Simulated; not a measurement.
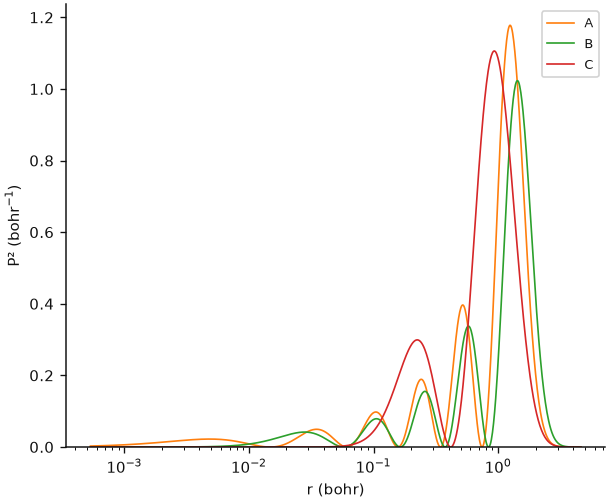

The plutonium ion Pu⁹⁺ in the configuration [Xe] 4f14 5d10 5f3 6s2 6p2 (high spin). The calculation used the in-house radial solver at this level: scalar-relativistic Kohn-Sham, r2SCAN, spin-polarised, spherical densities, finite nucleus.

```
Z 94
configuration [Hg] 5f3 6p2 7s0 6d0
relativity scalar-relativistic
functional r2scan,r2scan
spin polarised
nucleus finite rms 5.8948 fm
c 137.035999084
```

The plot shows the radial probability densities P² of 6p up, 5f up and 6s up.

> Which curve belongs to which orbital?

A is 6s up; B is 6p up; C is 5f up. 5f up: outer maximum at 0.932 bohr, ⟨r⟩ = 1.09 bohr, 1 node, eigenvalue −122.4 eV; 6s up: outer maximum at 1.25 bohr, ⟨r⟩ = 1.31 bohr, 5 nodes, eigenvalue −167.3 eV; 6p up: outer maximum at 1.43 bohr, ⟨r⟩ = 1.49 bohr, 4 nodes, eigenvalue −133.2 eV.

Time and hardware: the run behind this took 0.32 s of wall time on one thread (processor not recorded).
